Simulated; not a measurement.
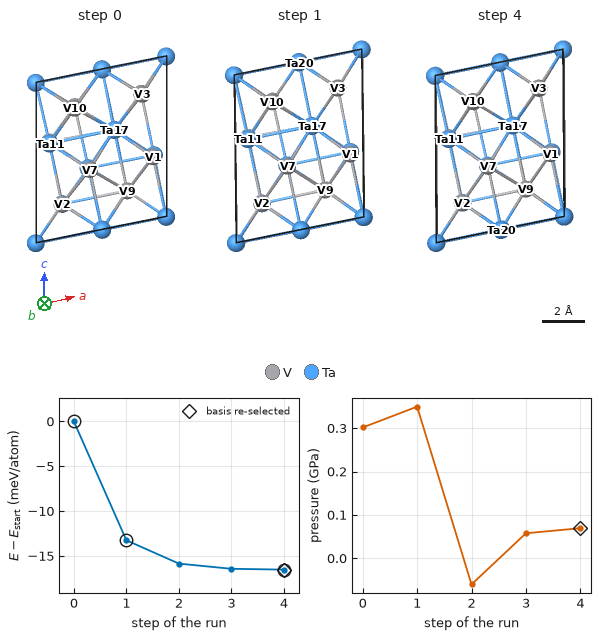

Frames of a relaxation of a crystal of TaV (a generated structure, set up in P1) (coarse preliminary run), marked on the history of the run. A ball-and-stick model of the cell of the calculation, seen along the b axis.

Case: elements placed on the hcp lattice with unlike neighbours, relaxed further on a centred mesh.

All numbers below come from an electronic-structure code, DFT PBE, scalar-relativistic, plane waves, PAW.

Input file:
```yaml
crystal:
  lattice:
    - [3.9264299039, -2.231258326, -4.6193437438]
    - [3.9651276013, -2.2102190365, 4.6442349857]
    - [-1.9064448392, -7.6861789213, -0.0231282895]
  atoms:
    - { symbol: V, position: [0.8953052188, 0.1546972565, 0.3878112474] }
    - { symbol: V, position: [0.1969590112, 0.4373777971, 0.2067475753] }
    - { symbol: V, position: [0.8117692917, 0.0445789635, 0.7911757948] }
    - { symbol: V, position: [0.6963070895, 0.9610793231, 0.2094631302] }
    - { symbol: V, position: [0.2950210591, 0.5586805824, 0.8007238855] }
    - { symbol: V, position: [0.0990477339, 0.851660077, 0.6132755099] }
    - { symbol: V, position: [0.410588132, 0.1561081126, 0.3887481653] }
    - { symbol: V, position: [0.8050352423, 0.555076343, 0.8003164085] }
    - { symbol: V, position: [0.6980706944, 0.4388860927, 0.2075204751] }
    - { symbol: V, position: [0.2931356133, 0.0393324698, 0.7896880362] }
    - { symbol: Ta, position: [0.1014959778, 0.3370804259, 0.6010164199] }
    - { symbol: Ta, position: [0.6032156037, 0.8575071614, 0.6038600345] }
    - { symbol: Ta, position: [0.3999801949, 0.6482243105, 0.3994885835] }
    - { symbol: Ta, position: [0.9955242918, 0.2561800485, 0.9979354423] }
    - { symbol: Ta, position: [0.5034269008, 0.7447867022, 0.9996813164] }
    - { symbol: Ta, position: [0.9026138509, 0.6490944086, 0.3977390726] }
    - { symbol: Ta, position: [0.5966215043, 0.3388919281, 0.6043980163] }
    - { symbol: Ta, position: [0.1997220525, 0.961013818, 0.2085347482] }
    - { symbol: Ta, position: [0.9963282985, 0.7441447401, 0.9967730012] }
    - { symbol: Ta, position: [0.5059267387, 0.2608864696, 0.9966404157] }
  symmetry: { detect: false }
basis:
  ecutwfc: 420
kpoints:
  mp_grid: { grid: [3, 3, 3] }
hamiltonian:
  xc: pbe
scf:
  occupations: { method: gaussian, width: 0.1 }
  lower_state_search: "off"
output:
  forces: true
  stress: true
  eigenvalues: true
relax:
  adjacent_minimum: "off"
  f_tol: 0.04
  max_steps: 25
  cell: { stress_tol: 0.3 }
```

Command:
```bash
dft run input.yaml --threads 4 --pin off --max-ram 9216MiB --backend cpu --events-out ev --progress --plain --runs-dir out
```

### Describe the path.

The energy falls by 16.5 meV per atom in 3 accepted moves (4 points after the start). The largest force component goes from 0.3 to 0.033 eV/Å. Pressure: 0.30 GPa at the start and 0.07 GPa at the end. The SCF was repeated once at an unchanged geometry on a basis and grid sized afresh for the cell, which shifted the energy by 0.1 meV per atom at most. The largest move relative to the cell is that of V10, 0.080 Å roughly along +c. By element the largest moves are V 0.080 Å, Ta 0.033 Å. The drawn cell changes as follows: a 6.460 → 6.338 Å (−1.9 %), b 6.494 → 6.339 Å (−2.4 %), c 7.919 → 8.242 Å (+4.1 %), α 79.6° → 79.8°, β 79.0° → 79.1°, γ 91.3° → 90.4°; the volume changes by −0.1 %. Among the contacts that change: V7–Ta20 2.995 → 3.155 Å, V1–Ta14 2.977 → 3.135 Å, V6–Ta19 2.931 → 3.082 Å, V2–Ta11 3.010 → 3.156 Å. The space group stays P1 (No. 1). From step 0 to 1: Ta atoms move most (0.05 Å), volume −0.2 %, energy −13.3 meV per atom. From step 1 to 4: V atoms move most (0.05 Å), volume +0.1 %, energy −3.3 meV per atom.

```
step  E − E(0), meV/atom  largest force component, eV/Å  pressure, GPa  volume, Å³/atom                      note
   0                0.00                         0.3023           0.30           16.008                          
   1              -13.25                         0.5410           0.35           15.970                          
   2              -15.85                         0.1548          -0.06           16.000                          
   3              -16.43                         0.0328           0.06           15.987                          
   4              -16.52                         0.0327           0.07           15.987  same geometry, new basis
```

The PBE cell relaxation behind this (20 atoms in its input) took 3.1 min of wall time on 4 threads of Arm Neoverse V1, with a peak memory of 1.5 GiB. The host was shared, so the time is rough. The program was a development build.
